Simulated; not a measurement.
**ClH₂NZn···H₂O: density, localisation and related maps**

Input

```
crystal:
  periodic: [false, false, false]
  atoms:
    - { symbol: Zn, position_ang: [0.0, 0.0, 0.0] }
    - { symbol: O, position_ang: [0.0, 0.0, 2.14] }
    - { symbol: H, position_ang: [-0.9095, -0.2814, 2.4771] }
    - { symbol: Cl, position_ang: [0.0, 0.0, -2.24] }
    - { symbol: "N", position_ang: [2.0409, 0.5595, 0.7032] }
    - { symbol: H, position_ang: [2.6531, -0.1619, 1.1812] }
    - { symbol: H, position_ang: [2.399, 1.5468, 0.5593] }
    - { symbol: H, position_ang: [1.2488, 0.3423, 1.8045] }
basis:
  gaussian: { orbitals: def2-SVP }
hamiltonian:
  xc: pbe0
  dispersion: d4
relax:
  f_tol: 0.15
  max_steps: 25
  restrain:
    - { distance: [0, 4], at: 1.93, k: 30.0 }
    - { distance: [7, 1], at: 1.01, k: 30.0 }
    - { distance: [0, 1], at: 2.99, k: 30.0 }
    - { distance: [7, 4], at: 2.26, k: 30.0 }
output:
  orbitals: {}
```

Launched as:

```sh
dft run input.yaml --threads 2 --pin off --max-ram 3072MiB --backend cpu --events-out ev --progress --plain --runs-dir out
```

The fields are those of the run's last geometry, not of the input's.

Not at a stationary point (largest force 1.1 eV/Å).

Computed with an electronic-structure code, RKS PBE0-D4/def2-SVP.

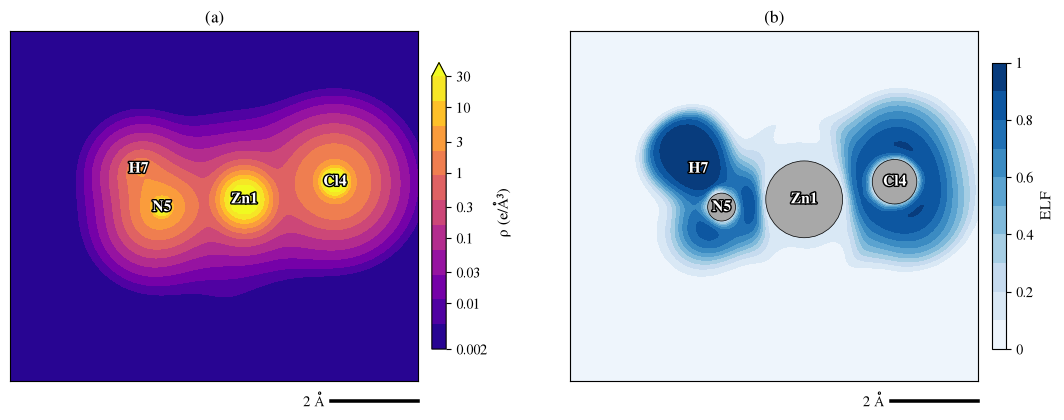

Figure 1. (a) electron density; (b) electron localisation function on the plane of atoms Zn1, N5 and H7. Grey discs cover the atomic cores in the ELF map.

> Read the bonding off the picture.

The plane passes through Zn, Cl, N and H nuclei. Zn–N (1.90 Å): the density is about 0.75 e/Å³ at the midpoint; the ELF peaks at about 0.85 in the valence shell of N, 0.6 Å from its nucleus, and is about 0.30 at the midpoint. Zn–Cl (2.11 Å): ρ at the midpoint is about 0.67 e/Å³; the ELF peaks at about 0.80 in the valence shell of Cl, 0.8 Å from its nucleus, and is about 0.45 at the midpoint. N–H (1.02 Å): ρ at the midpoint is about 2.7 e/Å³; the ELF climbs to about 1 towards the hydrogen, as it does in any bond to H: a covalent bond by its length. The ELF also peaks beside Cl4, away from the bonds: lone-pair regions.

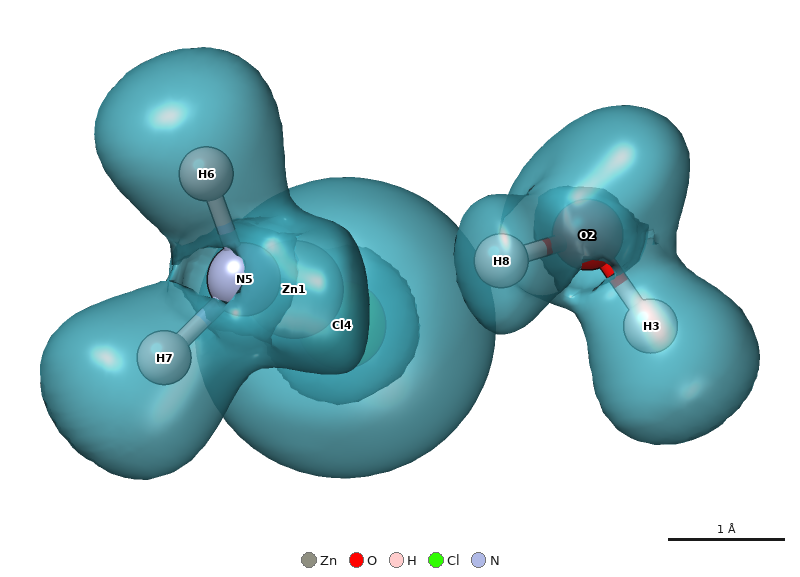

Figure 2. Isosurface of the electron localisation function at 0.75 (cyan), seen from one side. Core shells and regions of very low density are left out.

> What do the ELF domains correspond to?

At this value the surface marks out one region wrapped around Cl (its valence shell), one joined region spread over several atoms (H, N), in which their bonds and any lone pairs are merged and one joined region spread over several atoms (H, O), in which their bonds and any lone pairs are merged.


Zn1···O2 (2.98 Å): the ELF dips to about 0.05 between them.

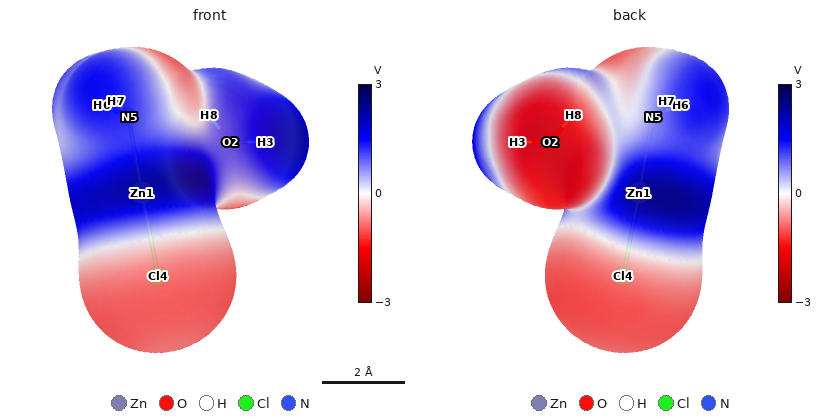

Figure 3. The molecular electrostatic potential painted on the density surface at 0.002 e/bohr³, seen from the front and from behind; red is negative and blue positive.

> Which sites attract a positive test charge, and which a negative one?

A positive charge is drawn to the negative regions and a negative charge to the positive ones. The most negative region (about −1.7 V) lies over O2, the most positive (about +2.5 V) over Zn1. O2 is a likely acceptor of a hydrogen bond.

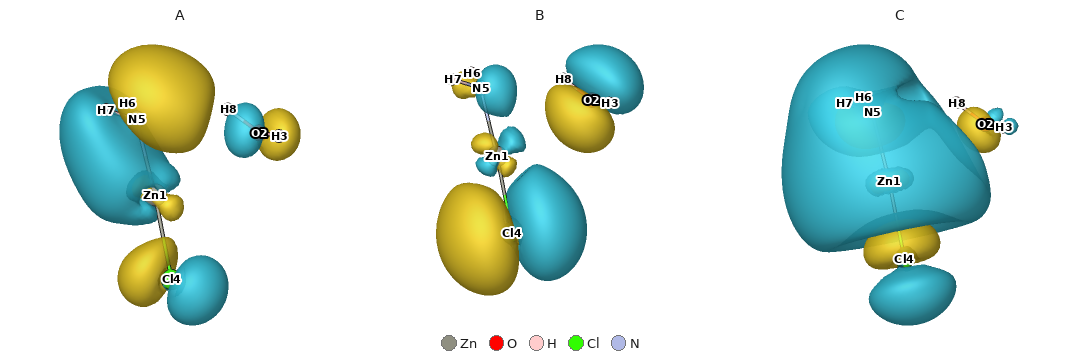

Figure 4. Three frontier orbitals at ±0.05 Å⁻³ᐟ² (yellow and cyan are the two phases), in no order.

> Which picture is the HOMO−1, the HOMO and the LUMO?

B is the HOMO−1 (−8.25 eV). By Hirshfeld shares it lies mainly on Cl4 (about 70 %) and O2 (about 20 %); largely a lone pair of Cl4. A is the HOMO (−7.14 eV). Its weight (Hirshfeld) is mainly on N5 (about 70 %) and Zn1 (about 10 %); largely a lone pair of N5. C is the LUMO (−0.70 eV). It lies mainly on Zn1 (about 55 %), Cl4 (about 15 %) and N5 (about 15 %).

> What is the HOMO–LUMO gap?

6.44 eV between the orbital energies.

Run time: a run of the PBE0-D4/def2-SVP relaxation behind this (8 atoms in its input) took 47 s on 2 threads of Arm Neoverse V1, with a peak memory of 0.22 GiB. The host was shared with other jobs. The program was a development build.
